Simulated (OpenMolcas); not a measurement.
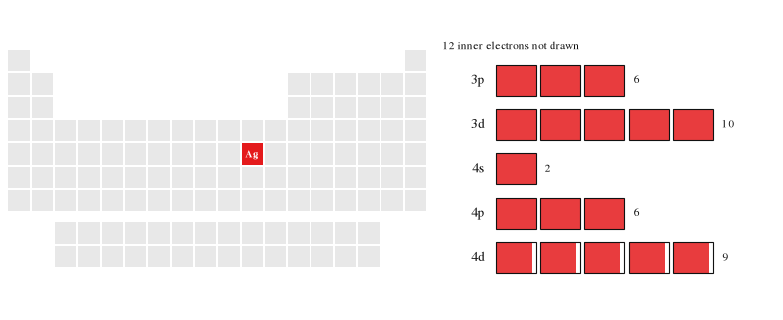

Left, the place of silver in the periodic table; right, the outer shells of the leading configuration of the lowest level: a box for each of the 2l + 1 orbitals, shaded by the share of the shell that is filled, with the electron count at the right.

# Run report: Ag²⁺ complex, multiconfigurational calculation

Ag²⁺ with 6 ligands (F; octahedron, 2.25 Å), embedded in CsCaF3 by model potentials and point charges, whose field is part of the energies. Computed at this level: state-averaged SS-CASPT2, IPEA shift 0.25, imaginary shift 0.2 hartree, closed shells 4s 4p of the metal and the valence shells of the ligands correlated, active space 9 electrons in the shell 4d, basis ANO-RCC-VTZP on the metal and ANO-RCC-VDZP on the ligands, DKH2 scalar Hamiltonian, spin-orbit coupling by RASSI with atomic mean-field integrals (OpenMolcas).

### Input file
```
&GATEWAY
Basis set
Ag.ANO-RCC-VTZP.
Ag1 0.0 0.0 0.0 Angstrom
End of basis
Basis set
F.ANO-RCC-VDZP.
L1 2.250000 0.000000 0.000000 Angstrom
L2 0.000000 2.250000 0.000000 Angstrom
L3 0.000000 0.000000 2.250000 Angstrom
End of basis
Basis set
Ca.EMB-AIMP.Lopez-Moraza.10s7p.1s1p.ECP.CsCaF3.
PseudoCharge
* 3 symmetry-unique lattice sites within 7.6 angstrom
End of basis
Basis set
Cs.EMB-AIMP.Lopez-Moraza.0s.0s.ECP.CsCaF3.
PseudoCharge
* 16 symmetry-unique lattice sites within 7.6 angstrom
End of basis
Basis set
Ca.EMB-AIMP.Lopez-Moraza.0s.0s.ECP.CsCaF3.
PseudoCharge
* 6 symmetry-unique lattice sites within 7.6 angstrom
End of basis
Basis set
F.EMB-AIMP.Lopez-Moraza.0s.0s.ECP.CsCaF3.
PseudoCharge
* 27 symmetry-unique lattice sites within 7.6 angstrom
End of basis
Symmetry
XYZ
AngMom=0.0 0.0 0.0
AMFI
RICD
XField
1537 Angstrom 0
* Evjen-weighted lattice charges
&SEWARD
&RASSCF
FileOrb=start.orb
Symmetry=1
Spin=2
nActEl=9 0 0
Inactive=24 24
Ras2=5 0
CIRoot=5 5 1
SDav=5
CIMx=300
Iter=150 100
PrWF=0.3
OrbListing=Nothing
MaxOrb=0
LevShft=1.0
>>> COPY $Project.JobIph JOB001
&RASSI
NrOfJobIphs=1 5
1 2 3 4 5
IphNames
JOB001
EJob
SpinOrbit
DIPRint=1.0
SOCoupling=1000.0
Subsets=2
Property=9
'ANGMOM' 1 'ANGMOM' 2 'ANGMOM' 3 'MLTPL  1' 1 'MLTPL  1' 2 'MLTPL  1' 3
'AMFI' 1 'AMFI' 2 'AMFI' 3
SOProperty=3
'ANGMOM' 1 'ANGMOM' 2 'ANGMOM' 3
>>> COPY JOB001 $Project.JobIph
&CASPT2
Multistate=5 1 2 3 4 5
NoMult
Frozen=11 9
IPEA=0.25
Imaginary=0.2
MaxIter=60
WThr=0.0 0.3 0.05
PrWF=0.5
NoMix
```

The file start.orb holds starting orbitals from an earlier step. A driver script formed the levels outside the program, from RASSI's spin-orbit matrix and the CASPT2 energies (for multi-state variants, the effective Hamiltonian), averaged over the components of each term or state. The log and the time are those of the CASPT2 step.

Hardware: 1 thread of Arm Neoverse V1, 24 GiB of memory available, shared host.

Launched with:
```bash
OMP_NUM_THREADS=1 MOLCAS_MEM=2457 MOLCAS_PROJECT=a pymolcas a.inp > a.log  # once for each step of the input, in one work folder
```

### Log (extracts)
```
--- CASPT2 ---
Orbital specifications:
      -----------------------

      Symmetry species                           1   2
                                                ag  au
      Frozen orbitals                           11   9
      Inactive orbitals                         13  15
      Active orbitals                            5   0
      Secondary orbitals                        61  62
      Deleted orbitals                           0   0
      Number of basis functions                 90  86
Type of calculation                        SS-CASPT2
      Fock operator                              state-specific
      IPEA shift                                 0.25
      Real shift                                 0.00
      Imaginary shift                            0.20
      The input orbitals will be transformed to quasi-canonical
Reference energy:       -5910.9343046764
      E2 (Non-variational):      -1.7834329519
      Shift correction:          -0.0040464990
      E2 (Variational):          -1.7874794509
      Total energy:           -5912.7217841274
      Residual norm:              0.0000005918
      Reference weight:           0.72458
      Contributions to the CASPT2 correlation energy
      Active & Virtual Only:         -0.2259968920
      One Inactive Excited:          -0.2688934535
      Two Inactive Excited:          -1.2885426064
Reference energy:       -5910.9343046764
      E2 (Non-variational):      -1.7834387034
      Shift correction:          -0.0040470961
      E2 (Variational):          -1.7874857995
      Total energy:           -5912.7217904759
      Residual norm:              0.0000005931
      Reference weight:           0.72458
      Contributions to the CASPT2 correlation energy
      Active & Virtual Only:         -0.2260027031
      One Inactive Excited:          -0.2688932045
      Two Inactive Excited:          -1.2885427958
::    CASPT2 Root  1     Total energy:  -5912.72178413
::    CASPT2 Root  2     Total energy:  -5912.72179048
::    CASPT2 Root  3     Total energy:  -5912.67171771
::    CASPT2 Root  4     Total energy:  -5912.67171771
::    CASPT2 Root  5     Total energy:  -5912.67172831
```

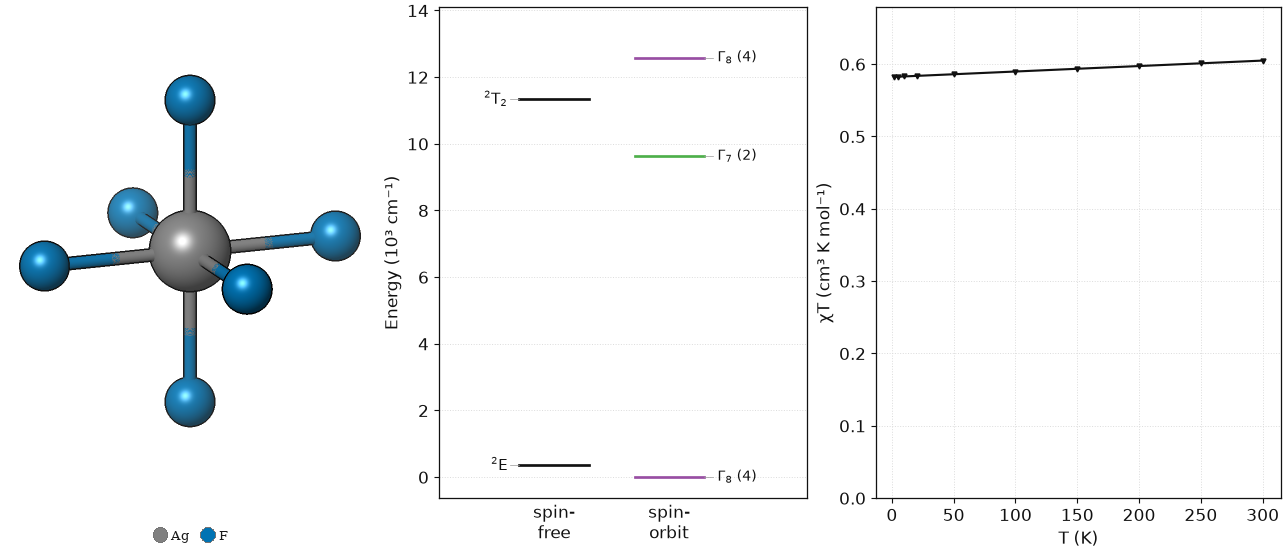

Ag²⁺ (4d⁹) as a dopant in CsCaF₃, a cluster with its 6 nearest F⁻ at 2.250 Å (octahedron) embedded in model potentials and point charges; the geometry was set, not optimised, and its levels and susceptibility. Labels give the representation in O, Td, D4 or D3 as the site allows (double group for half-integer spin) where it could be assigned and, in brackets, the degeneracy; spin-free states, where drawn, share the zero of the spin-orbit levels. Powder susceptibility by Van Vleck's formula. The ground level is Γ₈, 4-fold degenerate, 100 % from states of spin multiplicity 2. The next level lies at 9,630 cm⁻¹ (Γ₇). The lowest spin-free state is ²E, from the free-ion D term; of the same spin there follows at 11,000 cm⁻¹ (²T₂) above it. A ligand-field fit to the spin-free states gives |10Dq| = 11,000 cm⁻¹. χT is 0.582 cm³ K mol⁻¹ at 2 K and 0.605 at 300 K, an effective moment of 2.20 μB.

### Results in brief

| quantity | value |
| --- | --- |
| outcome | converged |
| energy of the lowest spin-free term | −5912.72179 hartree |
| energy of the lowest spin-orbit level | −5912.72345 hartree |
| CASPT2 correlation energy | −1.7875 hartree |
| largest spread among components of a term | 2.3 cm⁻¹ |
| lowest reference weight | 0.725 |
| wall time | 26 s |
| peak memory | 0.4 GiB |

### Remarks

Limits: orbital doublet at a regular site, Jahn-Teller distortion not allowed for; the geometry is set by hand, with no relaxation.
